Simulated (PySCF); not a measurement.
# C₂H₈B₂O₂: NMR shifts at several levels of theory

How much do the NMR shifts of C₂H₈B₂O₂ (`CBOBOC`) depend on the level of theory, and what does each level cost?

Programs: PySCF 2.14.0, with density-fitted response routines of our own. Each step states its level of theory. These are calculated values for one molecule in the gas phase, unless marked as measured. Atoms are numbered from 0 throughout.

## (1) Starting geometry

14 atoms, charge 0, multiplicity 1; geometry from: PBE0-D3(BJ)/def2-SVP.

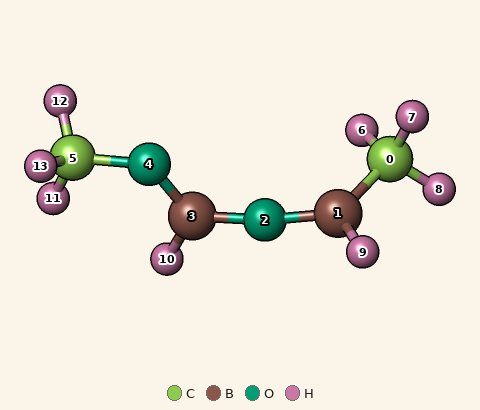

As it starts; carbon green, boron brown, oxygen teal, hydrogen pink, atoms numbered.

## (2) Shielding tensors: PBE0/pcSseg-1

The job: settings as JSON, then the geometry in Å.

```
{"job": {"kind": "nmr", "xc": "PBE0", "basis": "pcSseg-1", "pop": false}, "charge": 0, "multiplicity": 1}
C     -2.284210    -0.277580     0.662967
B     -1.194777     0.842475     0.790345
O      0.019969     0.718827     0.236795
B      1.211485     0.402570    -0.295526
O      2.099910    -0.276907     0.460424
C      3.377026    -0.618382    -0.004782
H     -1.985091    -1.123950     0.027824
H     -2.519507    -0.660483     1.671905
H     -3.228893     0.146618     0.283430
H     -1.417830     1.869426     1.402908
H      1.470474     0.738585    -1.431136
H      3.544674    -0.279342    -1.040824
H      3.504330    -1.711615     0.033635
H      4.141651    -0.161732     0.643220
```

Level: GIAO PBE0/pcSseg-1 NMR shielding, non-relativistic, gas phase.

On the command line:

```bash
> OMP_NUM_THREADS=1 python probes_run.py task.json out
```

One launch serves the whole session: the jobs run in the order shown.

The log of the run:

```text
coarse grid: 11480 points
cycle   1  E = -280.7635613797  dE =  5.851e-01  |g| = 8.052e-01  |ddm| = 3.003e+00
cycle   2  E = -280.6125688120  dE =  1.510e-01  |g| = 1.218e+00  |ddm| = 1.364e+00
cycle   3  E = -280.8829522634  dE = -2.704e-01  |g| = 9.730e-02  |ddm| = 8.968e-01
cycle   4  E = -280.8845841789  dE = -1.632e-03  |g| = 4.339e-02  |ddm| = 8.245e-02
cycle   5  E = -280.8849769946  dE = -3.928e-04  |g| = 1.234e-02  |ddm| = 3.086e-02
cycle   6  E = -280.8850014479  dE = -2.445e-05  |g| = 3.980e-03  |ddm| = 9.189e-03
cycle   7  E = -280.8850043953  dE = -2.947e-06  |g| = 3.501e-04  |ddm| = 2.472e-03
final grid: 110224 points
cycle   8  E = -280.9388559246  dE = -2.974e-05  |g| = 1.139e-02  |ddm| = 1.867e-02
cycle   9  E = -280.9388325013  dE =  2.342e-05  |g| = 1.631e-02  |ddm| = 1.466e-02
cycle  10  E = -280.9388803117  dE = -4.781e-05  |g| = 1.216e-03  |ddm| = 9.129e-03
cycle  11  E = -280.9388806475  dE = -3.358e-07  |g| = 1.593e-04  |ddm| = 1.058e-03
cycle  12  E = -280.9388806521  dE = -4.648e-09  |g| = 7.034e-05  |ddm| = 1.588e-04
cycle  13  E = -280.9388806529  dE = -7.813e-10  |g| = 3.305e-05  |ddm| = 5.874e-05
cycle  14  E = -280.9388806531  dE = -2.011e-10  |g| = 5.114e-06  |ddm| = 2.214e-05
converged SCF energy = -280.9388806531

GIAO shielding tensors (ppm)
atom      isotropic    diamagn.    paramagn.     s11        s22        s33       span
  0 C      173.311     254.538     -81.227    154.499    172.787    192.648     38.149
  1 B       54.592     193.734    -139.141     -2.498     64.553    101.723    104.221
  2 O       68.179     393.492    -325.312     -5.184     54.630    155.092    160.276
  3 B       78.530     200.181    -121.651     61.421     85.273     88.896     27.475
  4 O      205.853     399.008    -193.155     17.114    274.293    326.153    309.040
  5 C      128.657     239.389    -110.731    101.595    102.506    181.872     80.277
  6 H       30.983      33.179      -2.196     27.340     29.938     35.671      8.331
  7 H       30.598      29.617       0.981     27.479     28.411     35.904      8.424
  8 H       30.516      29.109       1.408     27.482     28.126     35.942      8.460
  9 H       25.871      29.354      -3.483     24.314     25.127     28.171      3.857
 10 H       26.827      31.940      -5.113     24.765     26.791     28.925      4.160
 11 H       27.413      27.076       0.337     24.538     25.925     31.777      7.240
 12 H       27.485      27.079       0.406     23.605     25.593     33.256      9.652
 13 H       27.472      25.816       1.656     23.607     25.476     33.334      9.727
```

It took 7.6 s on 1 thread of Intel Xeon 6975P-C, shared host; peak memory 0.75 GiB.

Shifts follow as δ = σ(reference) − σ, with reference shieldings (ppm) from runs at the same level and on the same kind of geometry: ¹H TMS 31.27, ¹³C TMS 184.4, ¹⁷O H2O 334.6, ¹¹B BF3·OEt2 100.7. The references are single molecules in the gas phase, so shifts against H2O, NH3, PH3, H3PO4 or CFCl3 are not on the usual liquid scales and can be off by tens of ppm. Atoms listed in one row are averaged.

```
        atoms                              environment  σ (ppm)  δ (ppm)  δ scaled to CDCl3
           C5                methyl carbon bonded to O    128.7     55.8               53.6
           C0                methyl carbon bonded to B    173.3     11.1               10.3
           H9       hydrogen on a boron bonded to C, O    25.87     5.40                  –
          H10        hydrogen on a boron bonded to 2 O    26.83     4.44                  –
H11, H12, H13  hydrogen on a methyl carbon bonded to O    27.46     3.81               3.83
   H6, H7, H8  hydrogen on a methyl carbon bonded to B    30.70     0.57               0.75
           B1                  boron bonded to C, O, H     54.6     46.1                  –
           B3                   boron bonded to 2 O, H     78.5     22.2                  –
           O2                     oxygen bonded to 2 B     68.2    266.4                  –
           O4                    oxygen bonded to C, B    205.9    128.7                  –
```

The scaled column applies a straight-line fit of computed shieldings to shifts measured in CDCl3 (root-mean-square error 0.21 ppm for H, 2.0 ppm for C).

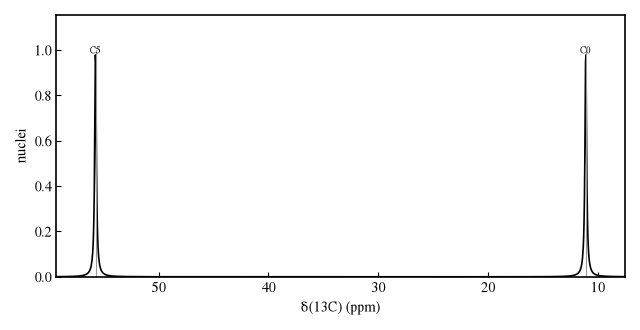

¹³C lines at the computed shifts, without couplings. Lines are broadened to a width of 0.18 ppm (Lorentzian).

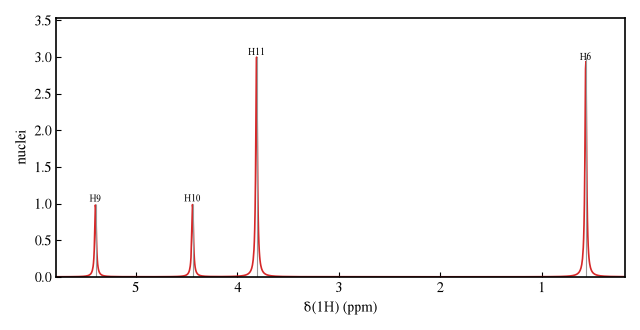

¹H lines at the computed shifts, without couplings. Lines are broadened to a width of 0.02 ppm (Lorentzian).

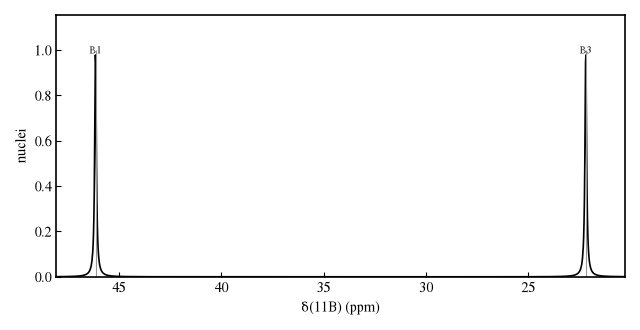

¹¹B lines at the computed shifts, without couplings. Lines are broadened to a width of 0.10 ppm (Lorentzian).

## (3) Shielding tensors: mPW1PW91/pcSseg-1

Settings changed since step 2:

```diff
@@ -1,2 +1,2 @@
-{"job": {"kind": "nmr", "xc": "PBE0", "basis": "pcSseg-1", "pop": false}, "charge": 0, "multiplicity": 1}
+{"job": {"kind": "nmr", "xc": "mPW1PW91", "basis": "pcSseg-1", "pop": false}, "charge": 0, "multiplicity": 1}
 C     -2.284210    -0.277580     0.662967
```

Method: GIAO mPW1PW91/pcSseg-1 NMR shielding, non-relativistic, gas phase.

The log of the run:

```text
coarse grid: 11480 points
cycle   1  E = -281.0195226388  dE =  5.870e-01  |g| = 8.283e-01  |ddm| = 3.004e+00
cycle   2  E = -280.8586610192  dE =  1.609e-01  |g| = 1.254e+00  |ddm| = 1.390e+00
cycle   3  E = -281.1446954524  dE = -2.860e-01  |g| = 9.921e-02  |ddm| = 9.184e-01
cycle   4  E = -281.1463873679  dE = -1.692e-03  |g| = 4.473e-02  |ddm| = 8.468e-02
cycle   5  E = -281.1468055959  dE = -4.182e-04  |g| = 1.264e-02  |ddm| = 3.164e-02
cycle   6  E = -281.1468311639  dE = -2.557e-05  |g| = 4.046e-03  |ddm| = 9.337e-03
cycle   7  E = -281.1468342117  dE = -3.048e-06  |g| = 3.526e-04  |ddm| = 2.505e-03
final grid: 110224 points
cycle   8  E = -281.2020765003  dE = -3.341e-05  |g| = 7.920e-03  |ddm| = 1.750e-02
cycle   9  E = -281.2020658088  dE =  1.069e-05  |g| = 1.120e-02  |ddm| = 1.025e-02
cycle  10  E = -281.2020884730  dE = -2.266e-05  |g| = 8.843e-04  |ddm| = 6.266e-03
cycle  11  E = -281.2020886481  dE = -1.751e-07  |g| = 1.355e-04  |ddm| = 7.929e-04
cycle  12  E = -281.2020886514  dE = -3.304e-09  |g| = 5.644e-05  |ddm| = 1.263e-04
cycle  13  E = -281.2020886520  dE = -5.847e-10  |g| = 2.401e-05  |ddm| = 4.990e-05
converged SCF energy = -281.2020886520

GIAO shielding tensors (ppm)
atom      isotropic    diamagn.    paramagn.     s11        s22        s33       span
  0 C      172.490     254.503     -82.013    153.977    172.008    191.485     37.508
  1 B       54.842     193.692    -138.850     -1.841     64.803    101.565    103.405
  2 O       69.606     393.711    -324.106     -2.889     55.911    155.796    158.685
  3 B       78.608     200.120    -121.513     61.647     85.249     88.928     27.281
  4 O      205.865     399.285    -193.420     18.448    273.579    325.569    307.121
  5 C      127.690     239.265    -111.575    100.797    101.766    180.505     79.708
  6 H       31.034      33.256      -2.222     27.406     30.020     35.675      8.268
  7 H       30.653      29.661       0.992     27.557     28.486     35.916      8.359
  8 H       30.574      29.143       1.431     27.557     28.207     35.959      8.402
  9 H       25.962      29.420      -3.458     24.409     25.241     28.236      3.827
 10 H       26.910      32.024      -5.114     24.831     26.882     29.017      4.186
 11 H       27.475      27.114       0.361     24.595     25.996     31.834      7.239
 12 H       27.548      27.116       0.432     23.685     25.664     33.295      9.610
 13 H       27.535      25.836       1.700     23.686     25.548     33.372      9.685
```

Wall time 7.4 s (1 thread of Intel Xeon 6975P-C, shared host); peak memory 0.75 GiB.

This run: δ C5 55.9, C0 11.1, B1 46.0, B3 22.2, H9 5.35, H10 4.41 ppm.

## (4) NMR shieldings: WP04/pcSseg-1

Settings changed since step 3:

```diff
@@ -1,2 +1,2 @@
-{"job": {"kind": "nmr", "xc": "mPW1PW91", "basis": "pcSseg-1", "pop": false}, "charge": 0, "multiplicity": 1}
+{"job": {"kind": "nmr", "xc": "WP04", "basis": "pcSseg-1", "pop": false}, "charge": 0, "multiplicity": 1}
 C     -2.284210    -0.277580     0.662967
```

With the program's defaults for keys left out, this is: GIAO WP04/pcSseg-1 NMR shielding, non-relativistic, gas phase.

The log of the run:

```text
coarse grid: 11480 points
cycle   1  E = -287.4698654734  dE =  5.639e-01  |g| = 1.284e+00  |ddm| = 3.105e+00
cycle   2  E = -286.8259133411  dE =  6.440e-01  |g| = 2.195e+00  |ddm| = 2.375e+00
cycle   3  E = -287.7489309923  dE = -9.230e-01  |g| = 2.345e-01  |ddm| = 1.812e+00
cycle   4  E = -287.7580296861  dE = -9.099e-03  |g| = 1.114e-01  |ddm| = 2.004e-01
cycle   5  E = -287.7606992331  dE = -2.670e-03  |g| = 3.089e-02  |ddm| = 7.973e-02
cycle   6  E = -287.7608516926  dE = -1.525e-04  |g| = 1.101e-02  |ddm| = 2.259e-02
cycle   7  E = -287.7608738146  dE = -2.212e-05  |g| = 1.067e-03  |ddm| = 6.426e-03
cycle   8  E = -287.7608740931  dE = -2.785e-07  |g| = 1.934e-04  |ddm| = 1.212e-03
final grid: 110224 points
cycle   9  E = -287.8382187032  dE = -6.684e-05  |g| = 9.054e-03  |ddm| = 2.270e-02
cycle  10  E = -287.8382024834  dE =  1.622e-05  |g| = 1.292e-02  |ddm| = 1.283e-02
cycle  11  E = -287.8382364066  dE = -3.392e-05  |g| = 1.513e-03  |ddm| = 7.501e-03
cycle  12  E = -287.8382368671  dE = -4.605e-07  |g| = 2.226e-04  |ddm| = 1.224e-03
cycle  13  E = -287.8382368762  dE = -9.075e-09  |g| = 7.622e-05  |ddm| = 1.983e-04
cycle  14  E = -287.8382368776  dE = -1.405e-09  |g| = 2.239e-05  |ddm| = 7.242e-05
cycle  15  E = -287.8382368776  dE = -7.913e-11  |g| = 9.745e-06  |ddm| = 1.701e-05
converged SCF energy = -287.8382368776

GIAO shielding tensors (ppm)
atom      isotropic    diamagn.    paramagn.     s11        s22        s33       span
  0 C      162.842     254.227     -91.384    147.189    162.234    179.104     31.915
  1 B       50.973     194.470    -143.497     -2.757     61.547     94.130     96.887
  2 O       88.456     397.152    -308.697     27.630     74.424    163.313    135.683
  3 B       73.905     200.505    -126.601     57.585     80.221     83.909     26.324
  4 O      202.184     402.234    -200.050     34.058    262.793    309.701    275.643
  5 C      114.994     239.386    -124.392     88.452     89.463    167.068     78.616
  6 H       31.299      34.143      -2.844     27.867     30.486     35.543      7.676
  7 H       30.950      29.714       1.236     28.066     28.951     35.834      7.768
  8 H       30.892      29.017       1.875     28.059     28.698     35.920      7.861
  9 H       26.854      30.116      -3.262     25.349     26.355     28.859      3.509
 10 H       27.670      33.083      -5.413     25.534     27.685     29.792      4.258
 11 H       27.870      27.497       0.373     25.079     26.413     32.117      7.038
 12 H       27.947      27.456       0.492     24.362     26.120     33.359      8.998
 13 H       27.935      25.710       2.225     24.363     26.011     33.432      9.069
```

Wall time 7.8 s (1 thread of Intel Xeon 6975P-C, shared host); peak memory 0.75 GiB.

In short: δ C5 57.4, C0 9.6, B1 44.8, B3 21.8, H9 4.71, H10 3.89 ppm.

## (5) Shielding tensors: B97-2/pcSseg-1

Settings changed since step 4:

```diff
@@ -1,2 +1,2 @@
-{"job": {"kind": "nmr", "xc": "WP04", "basis": "pcSseg-1", "pop": false}, "charge": 0, "multiplicity": 1}
+{"job": {"kind": "nmr", "xc": "B97-2", "basis": "pcSseg-1", "pop": false}, "charge": 0, "multiplicity": 1}
 C     -2.284210    -0.277580     0.662967
```

With the program's defaults for keys left out, this is: GIAO B97-2/pcSseg-1 NMR shielding, non-relativistic, gas phase.

The log of the run:

```text
coarse grid: 11480 points
cycle   1  E = -280.9895647512  dE =  5.649e-01  |g| = 8.469e-01  |ddm| = 3.015e+00
cycle   2  E = -280.7984034750  dE =  1.912e-01  |g| = 1.318e+00  |ddm| = 1.486e+00
cycle   3  E = -281.1210397596  dE = -3.226e-01  |g| = 1.068e-01  |ddm| = 1.003e+00
cycle   4  E = -281.1230533054  dE = -2.014e-03  |g| = 4.816e-02  |ddm| = 9.394e-02
cycle   5  E = -281.1235373189  dE = -4.840e-04  |g| = 1.396e-02  |ddm| = 3.488e-02
cycle   6  E = -281.1235690918  dE = -3.177e-05  |g| = 4.449e-03  |ddm| = 1.056e-02
cycle   7  E = -281.1235728815  dE = -3.790e-06  |g| = 3.921e-04  |ddm| = 2.841e-03
final grid: 110224 points
cycle   8  E = -281.1754459657  dE = -5.018e-05  |g| = 6.981e-03  |ddm| = 2.106e-02
cycle   9  E = -281.1754347929  dE =  1.117e-05  |g| = 1.074e-02  |ddm| = 9.423e-03
cycle  10  E = -281.1754544369  dE = -1.964e-05  |g| = 4.018e-04  |ddm| = 6.122e-03
cycle  11  E = -281.1754544809  dE = -4.395e-08  |g| = 1.308e-04  |ddm| = 6.029e-04
cycle  12  E = -281.1754544843  dE = -3.455e-09  |g| = 6.751e-05  |ddm| = 1.430e-04
cycle  13  E = -281.1754544852  dE = -8.263e-10  |g| = 1.717e-05  |ddm| = 4.716e-05
converged SCF energy = -281.1754544852

GIAO shielding tensors (ppm)
atom      isotropic    diamagn.    paramagn.     s11        s22        s33       span
  0 C      173.129     254.147     -81.018    155.736    172.184    191.466     35.729
  1 B       57.724     193.889    -136.165      3.751     67.712    101.710     97.959
  2 O       78.022     393.790    -315.768      9.166     64.057    160.845    151.679
  3 B       80.461     200.198    -119.737     64.271     87.604     89.508     25.238
  4 O      208.248     399.374    -191.126     27.124    273.844    323.775    296.652
  5 C      128.162     239.171    -111.009    101.554    102.599    180.334     78.780
  6 H       31.103      33.332      -2.229     27.504     30.082     35.723      8.219
  7 H       30.714      29.679       1.035     27.657     28.551     35.934      8.278
  8 H       30.641      29.148       1.492     27.657     28.272     35.993      8.336
  9 H       26.094      29.544      -3.451     24.512     25.402     28.367      3.854
 10 H       27.021      32.180      -5.159     24.930     26.985     29.149      4.219
 11 H       27.535      27.200       0.335     24.669     26.038     31.899      7.230
 12 H       27.613      27.196       0.417     23.771     25.726     33.341      9.571
 13 H       27.600      25.861       1.739     23.772     25.613     33.417      9.645
```

Wall time 7.3 s (1 thread of Intel Xeon 6975P-C, shared host); peak memory 0.75 GiB.

Key values: δ C5 55.5, C0 10.6, B1 44.1, B3 21.4, H9 5.28, H10 4.35 ppm.

## (6) NMR shieldings: BHandHLYP/pcSseg-1

Settings changed since step 5:

```diff
@@ -1,2 +1,2 @@
-{"job": {"kind": "nmr", "xc": "B97-2", "basis": "pcSseg-1", "pop": false}, "charge": 0, "multiplicity": 1}
+{"job": {"kind": "nmr", "xc": "BHandHLYP", "basis": "pcSseg-1", "pop": false}, "charge": 0, "multiplicity": 1}
 C     -2.284210    -0.277580     0.662967
```

Method: GIAO BHandHLYP/pcSseg-1 NMR shielding, non-relativistic, gas phase.

The log of the run:

```text
coarse grid: 11480 points
cycle   1  E = -280.9744807977  dE =  7.007e-01  |g| = 7.652e-01  |ddm| = 2.946e+00
cycle   2  E = -280.9548170511  dE =  1.966e-02  |g| = 8.694e-01  |ddm| = 9.569e-01
cycle   3  E = -281.0844502264  dE = -1.296e-01  |g| = 5.508e-02  |ddm| = 5.555e-01
cycle   4  E = -281.0849413946  dE = -4.912e-04  |g| = 2.999e-02  |ddm| = 5.011e-02
cycle   5  E = -281.0851446473  dE = -2.033e-04  |g| = 5.467e-03  |ddm| = 2.107e-02
cycle   6  E = -281.0851490336  dE = -4.386e-06  |g| = 2.320e-03  |ddm| = 4.346e-03
final grid: 110224 points
cycle   7  E = -281.1268122633  dE = -1.714e-05  |g| = 3.266e-03  |ddm| = 9.541e-03
cycle   8  E = -281.1268119782  dE =  2.850e-07  |g| = 3.660e-03  |ddm| = 4.193e-03
cycle   9  E = -281.1268144685  dE = -2.490e-06  |g| = 3.786e-04  |ddm| = 2.140e-03
cycle  10  E = -281.1268144939  dE = -2.536e-08  |g| = 1.174e-04  |ddm| = 2.567e-04
cycle  11  E = -281.1268144968  dE = -2.938e-09  |g| = 1.282e-05  |ddm| = 8.109e-05
cycle  12  E = -281.1268144968  dE = -4.627e-11  |g| = 4.924e-06  |ddm| = 1.399e-05
converged SCF energy = -281.1268144968

GIAO shielding tensors (ppm)
atom      isotropic    diamagn.    paramagn.     s11        s22        s33       span
  0 C      173.208     253.273     -80.064    155.844    171.642    192.138     36.295
  1 B       57.363     192.287    -134.925      1.636     67.730    102.722    101.086
  2 O       86.977     394.797    -307.820     18.472     72.022    170.436    151.964
  3 B       80.514     198.496    -117.981     64.607     86.512     90.423     25.816
  4 O      218.084     400.029    -181.945     35.689    288.044    330.519    294.830
  5 C      129.709     237.584    -107.875    103.714    104.370    181.043     77.329
  6 H       31.185      33.226      -2.041     27.422     30.187     35.945      8.523
  7 H       30.804      29.655       1.149     27.622     28.607     36.182      8.560
  8 H       30.736      29.144       1.591     27.632     28.303     36.272      8.640
  9 H       26.313      29.580      -3.267     24.604     25.792     28.542      3.937
 10 H       27.222      32.123      -4.901     24.934     27.287     29.444      4.510
 11 H       27.681      27.073       0.609     24.688     26.265     32.091      7.404
 12 H       27.713      27.065       0.647     23.753     25.838     33.547      9.794
 13 H       27.702      25.869       1.833     23.757     25.718     33.630      9.872
```

It took 7.3 s on 1 thread of Intel Xeon 6975P-C, shared host; peak memory 0.75 GiB.

In short: δ C5 54.3, C0 10.8, B1 47.2, B3 24.1, H9 5.13, H10 4.22 ppm.

## (7) Nuclear shieldings: CAM-B3LYP/pcSseg-1

Settings changed since step 6:

```diff
@@ -1,2 +1,2 @@
-{"job": {"kind": "nmr", "xc": "BHandHLYP", "basis": "pcSseg-1", "pop": false}, "charge": 0, "multiplicity": 1}
+{"job": {"kind": "nmr", "xc": "CAM-B3LYP", "basis": "pcSseg-1", "pop": false}, "charge": 0, "multiplicity": 1}
 C     -2.284210    -0.277580     0.662967
```

With the program's defaults for keys left out, this is: GIAO CAM-B3LYP/pcSseg-1 NMR shielding, non-relativistic, gas phase.

The log of the run:

```text
coarse grid: 11480 points
cycle   1  E = -280.9542319149  dE =  7.090e-01  |g| = 8.537e-01  |ddm| = 2.948e+00
cycle   2  E = -280.8839370366  dE =  7.029e-02  |g| = 1.100e+00  |ddm| = 1.123e+00
cycle   3  E = -281.0869758662  dE = -2.030e-01  |g| = 6.177e-02  |ddm| = 6.727e-01
cycle   4  E = -281.0875925430  dE = -6.167e-04  |g| = 3.705e-02  |ddm| = 5.762e-02
cycle   5  E = -281.0878868205  dE = -2.943e-04  |g| = 8.517e-03  |ddm| = 2.510e-02
cycle   6  E = -281.0878973497  dE = -1.053e-05  |g| = 3.557e-03  |ddm| = 6.537e-03
cycle   7  E = -281.0878997065  dE = -2.357e-06  |g| = 3.354e-04  |ddm| = 2.313e-03
final grid: 110224 points
cycle   8  E = -281.1523490246  dE = -3.157e-05  |g| = 3.686e-03  |ddm| = 1.177e-02
cycle   9  E = -281.1523496045  dE = -5.799e-07  |g| = 3.420e-03  |ddm| = 4.162e-03
cycle  10  E = -281.1523521282  dE = -2.524e-06  |g| = 3.505e-04  |ddm| = 1.979e-03
cycle  11  E = -281.1523521432  dE = -1.507e-08  |g| = 2.003e-04  |ddm| = 3.196e-04
cycle  12  E = -281.1523521503  dE = -7.060e-09  |g| = 2.095e-05  |ddm| = 1.254e-04
cycle  13  E = -281.1523521504  dE = -9.356e-11  |g| = 9.880e-06  |ddm| = 2.208e-05
converged SCF energy = -281.1523521504

GIAO shielding tensors (ppm)
atom      isotropic    diamagn.    paramagn.     s11        s22        s33       span
  0 C      171.527     252.988     -81.460    152.793    170.326    191.464     38.671
  1 B       51.418     192.931    -141.513     -7.780     61.342    100.693    108.473
  2 O       71.289     394.181    -322.892     -2.004     56.674    159.197    161.201
  3 B       76.125     199.214    -123.089     58.594     82.331     87.450     28.856
  4 O      209.018     399.589    -190.570     20.073    279.129    327.854    307.781
  5 C      126.486     238.024    -111.539     99.173     99.519    180.765     81.592
  6 H       31.070      33.095      -2.025     27.433     30.077     35.699      8.266
  7 H       30.673      29.530       1.143     27.570     28.551     35.898      8.327
  8 H       30.595      29.032       1.562     27.572     28.256     35.956      8.384
  9 H       26.035      29.493      -3.459     24.463     25.401     28.240      3.777
 10 H       26.936      32.050      -5.114     24.846     26.990     28.972      4.127
 11 H       27.452      27.125       0.327     24.588     25.996     31.773      7.185
 12 H       27.515      27.080       0.435     23.638     25.663     33.243      9.605
 13 H       27.504      25.822       1.682     23.645     25.548     33.320      9.676
```

Run time: 10 s. Hardware: 1 thread of Intel Xeon 6975P-C, shared host; peak memory 0.75 GiB.

This run: δ C5 56.0, C0 10.9, B1 47.9, B3 23.2, H9 5.29, H10 4.39 ppm.

[end of part 1 of 2]
